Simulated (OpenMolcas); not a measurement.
# CH2FN (SMILES [H]/N=C/F) at 6 levels

We compute a comparison of 6 runs (SVWN5/6-31G, PBE0/def2-SVP, MP2/def2-SVPD, ACPF/STO-3G, RI-MP2/ANO-L-VDZ, CCSD/6-311+G**) of CH2FN. 

Program for the calculation: OpenMolcas 26.06.

7 further runs of the same task are left out: 2 that didn't finish, 5 set aside as unsound or not needed.

**1. The system as given**

CH2FN: 5 atoms, total charge 0, spin state singlet. As SMILES, `[H]/N=C/F`. The coordinates come from a PBE0-D4/def2-TZVP relaxation.

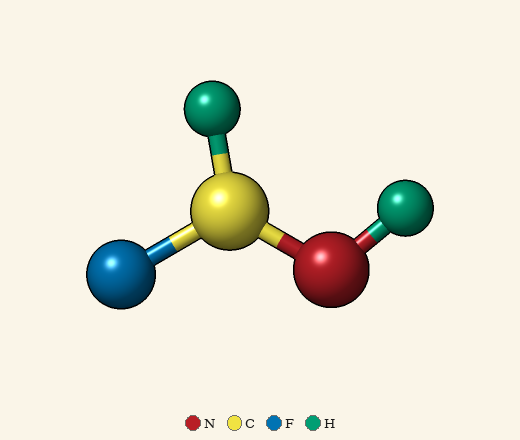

Viewed from a chosen angle; nitrogen red, carbon yellow, fluorine blue, hydrogen teal.

**2. Energy and gradient at SVWN5/6-31G (run 1)**

coord.xyz reads:

```xyz
5

N     -0.719900    -0.454400    -0.439800
C      0.296500    -0.034500     0.137300
F      1.242400    -0.884800     0.520800
H     -1.343900     0.314100    -0.667300
H      0.574800     0.986000     0.407600
```

run.input reads:

```
* CH2FN Kohn-Sham DFT
&gateway
baslib
$CurrDir
coord
coord.xyz
basis
6-31G
group
NoSym
&seward
gridinput
Grid=UltraFine
End of Grid
&scf
ksdft
SVWN5
thresholds
1e-10 1e-07 1e-07 1e-05
prorbitals
1 1
&alaska
```

The basis set 6-31G is read from a file made from the Basis Set Exchange's data (not shown).

Command:

```bash
$ export MOLCAS_MEM=1860
$ pymolcas run.input > run.log
```

The log of the run:

```text
--- Start Module: gateway ---
[...]
--- Stop Module: gateway /rc=_RC_ALL_IS_WELL_ ---
[...]
      Basis functions           31
[...]
--- Start Module: scf ---
[...]
       Convergence after  15 Iterations
[...]
::    Total KS-DFT energy                            -192.3742317645
[...]
      Total spin, S                                     0.0000000000
[...]
      Total electronic charge=   24.000000
      Total            charge=   -0.000000
[...]
      Dipole Moment (debye):
      Origin of the operator (angstrom)=    0.3468   -0.4738    0.1089
                   X= -4.9286E-01               Y=  3.0304E+00               Z=  1.2030E-01           Total=  3.0726E+00
      Quadrupole Moment (debye*angstrom):
[...]
--- Stop Module: scf /rc=_RC_ALL_IS_WELL_ ---
[...]
--- Start Module: alaska ---
[...]
 *              Molecular gradients               *
 **************************************************
  Irreducible representation: a
 ------------------------------------------------------------------------------------------
                              X                       Y                       Z
 ------------------------------------------------------------------------------------------
  N1                1.53346365203486E-02    1.03587790068058E-02    9.22682862240443E-03
  C2               -1.14941166681115E-03   -1.89630914982075E-02   -2.96344160228701E-03
  F3               -2.76774749703819E-02    2.29516417387838E-02   -1.14606593071125E-02
  H4                1.59444087498164E-02   -6.75588280321104E-03    7.39210591371420E-03
  H5               -2.45215863296744E-03   -7.59144644414844E-03   -2.19483362671014E-03
 ------------------------------------------------------------------------------------------
--- Stop Module: alaska /rc=_RC_ALL_IS_WELL_ ---
[...]
```

Wall time 5.4 s (1 thread of Arm Neoverse V2, shared host); peak memory 0.38 GiB.

**3. Energy and forces at PBE0/def2-SVP (run 2)**

calc.inp reads:

```
&GATEWAY
  BasLib=$CurrDir
  Coord
  5
  angstrom
  N       -0.719900      -0.454400      -0.439800
  C        0.296500      -0.034500       0.137300
  F        1.242400      -0.884800       0.520800
  H       -1.343900       0.314100      -0.667300
  H        0.574800       0.986000       0.407600
  Basis=def2-SVP
  Group=NoSym

&SEWARD
  GridInput
  Grid=UltraFine
  End of Grid

&SCF
  KSDFT=PBE0
  Thresholds=1e-10 1e-07 1e-07 1e-05
  PrOrbitals=1

&ALASKA
```

The basis set def2-SVP is read from a file made from the Basis Set Exchange's data (not shown).

Command:

```bash
$ export MOLCAS_MEM=1860
$ pymolcas calc.inp > calc.log
```

The log of the run:

```text
--- Start Module: gateway ---
[...]
--- Stop Module: gateway /rc=_RC_ALL_IS_WELL_ ---
[...]
      Basis functions           52
[...]
--- Start Module: scf ---
[...]
       Convergence after  16 Iterations
[...]
::    Total KS-DFT energy                            -193.5274744796
[...]
      Total spin, S                                     0.0000000000
[...]
      Total electronic charge=   24.000000
      Total            charge=   -0.000000
[...]
      Dipole Moment (debye):
      Origin of the operator (angstrom)=    0.3468   -0.4738    0.1089
                   X= -3.6475E-01               Y=  2.7671E+00               Z=  1.5391E-01           Total=  2.7952E+00
      Quadrupole Moment (debye*angstrom):
[...]
--- Stop Module: scf /rc=_RC_ALL_IS_WELL_ ---
[...]
--- Start Module: alaska ---
[...]
 *              Molecular gradients               *
 **************************************************
  Irreducible representation: a
 ------------------------------------------------------------------------------------------
                              X                       Y                       Z
 ------------------------------------------------------------------------------------------
  N1                4.31142507000537E-03    4.28328266912370E-03    2.78140877538213E-03
  C2               -6.38034569015833E-03    8.77739456547921E-03   -2.23219243803752E-03
  F3                1.28609302392313E-03   -2.74784933431960E-03    3.23210402428664E-04
  H4                2.57355717544661E-03   -3.12112899287920E-03    9.30595914231391E-04
  H5               -1.79072957926496E-03   -7.19169890736371E-03   -1.80302265400001E-03
 ------------------------------------------------------------------------------------------
--- Stop Module: alaska /rc=_RC_ALL_IS_WELL_ ---
[...]
```

It took 11 s on 1 thread of Arm Neoverse V2, shared host; peak memory 0.39 GiB.

Runs 3 to 5 aren't shown in full; the table further down has their settings and results.

**4. The energy at CCSD/6-311+G(d,p) (run 6)**

geom.xyz reads:

```xyz
5

N     -0.719900    -0.454400    -0.439800
C      0.296500    -0.034500     0.137300
F      1.242400    -0.884800     0.520800
H     -1.343900     0.314100    -0.667300
H      0.574800     0.986000     0.407600
```

calc.inp reads:

```
* CH2FN CCSD

&GATEWAY
 BASLIB = $CurrDir
 COORD = geom.xyz
 BASIS = 6-311pGss
 GROUP = NoSym

&SEWARD

&SCF
 ITERATIONS = 50
 CORE
 PRORBITALS = 1 2

&RASSCF
 FILEORB = $Project.ScfOrb
 SPIN = 1
 NACTEL = 0 0 0
 INACTIVE = 12
 RAS2 = 0
 OUTORBITALS = Canonical
 ORBLISTING = Nothing

&MOTRA
 JOBIPH
 FROZEN = 3

&CCSDT
 CCSD
 ITERATIONS = 50
 EXTRAPOLATION = 5 4
```

The basis set 6-311+G** is read from a file made from the Basis Set Exchange's data (not shown).

Command:

```bash
$ export MOLCAS_MEM=1860
$ pymolcas calc.inp > calc.log
```

The log of the run:

```text
--- Start Module: gateway ---
[...]
--- Stop Module: gateway /rc=_RC_ALL_IS_WELL_ ---
[...]
      Basis functions           78
[...]
       Convergence after  14 Iterations
[...]
::    Total SCF energy                               -192.9548221703
[...]
      Total spin, S                                     0.0000000000
[...]
      Number of active orbitals                  0
[...]
      Spin quantum number                      0.0
[...]
      Active orbitals                            0
[...]
      Number of CSFs                             1
[...]
      Number of root(s) required                 1
[...]
      Convergence after  4 iterations
[...]
      Natural orbitals and occupation numbers for root  1
      ************************************************************************************************************************
      *                                                    Final results                                                     *
      ************************************************************************************************************************
[...]
::    RASSCF root number  1 Total energy:   -192.95482217
[...]
      Total electronic charge=   24.000000
      Total            charge=   -0.000000
[...]
      Dipole Moment (debye):
      Origin of the operator (angstrom)=    0.3468   -0.4738    0.1089
                   X= -3.7481E-01               Y=  3.2917E+00               Z=  2.1363E-01           Total=  3.3198E+00
      Quadrupole Moment (debye*angstrom):
[...]
--- Start Module: motra ---
[...]
--- Stop Module: motra /rc=_RC_ALL_IS_WELL_ ---
--- Start Module: ccsdt ---
[...]
      Convergence after                    14  Iterations
      Total energy (diff) :    -193.48764752      -0.00000002
[...]
--- Stop Module: ccsdt /rc=_RC_ALL_IS_WELL_ ---
[...]
```

It took 17 s on 1 thread of Arm Neoverse V2, shared host; peak memory 0.44 GiB.

**5. All runs side by side**

| run | level | task | integration grid | energy (Eh) | dipole moment (D) of the reference | HOMO energy (eV) | LUMO energy (eV) | wall time |
| --- | --- | --- | --- | --- | --- | --- | --- | --- |
| 1 | SVWN5/6-31G | gradient | UltraFine | -192.374232 | 3.07 | -6.70 | -1.27 | 5.4 s |
| 2 | PBE0/def2-SVP | gradient | UltraFine | -193.527474 | 2.80 | -8.54 | 0.15 | 11 s |
| 3 | MP2/def2-SVPD | energy | – | -193.259455 | 3.10 | -12.77 | 2.53 | 3.9 s |
| 4 | ACPF/STO-3G | energy | – | -190.453391 | 2.44 | -10.07 | 8.16 | 1.4 s |
| 5 | RI-MP2/ANO-L-VDZ (Cholesky decomposition) | energy | – | -193.165816 | 4.08 | -13.15 | 2.42 | 1.9 s |
| 6 | CCSD/6-311+G** | energy | – | -193.487648 | 3.32 | -12.72 | 1.65 | 17 s |

**6. Outcome**

| quantity | value |
| --- | --- |
| run 6: total energy | -193.48765 Eh |
| run 6: dipole moment (mean-field density) | 3.32 D |
| run 6: HOMO energy (Hartree–Fock orbitals) | -12.72 eV |
| run 6: LUMO energy (Hartree–Fock orbitals) | 1.65 eV |
| run 6: HOMO–LUMO gap (Hartree–Fock orbitals) | 14.38 eV |
| run 6: correlation energy (3 core orbitals frozen) | -532.8 mEh |

In words: Totals of different functionals can't be ranked against each other. In run 4 the basis is minimal, so the values are rough. All runs together took 40 s, the longest 17 s.
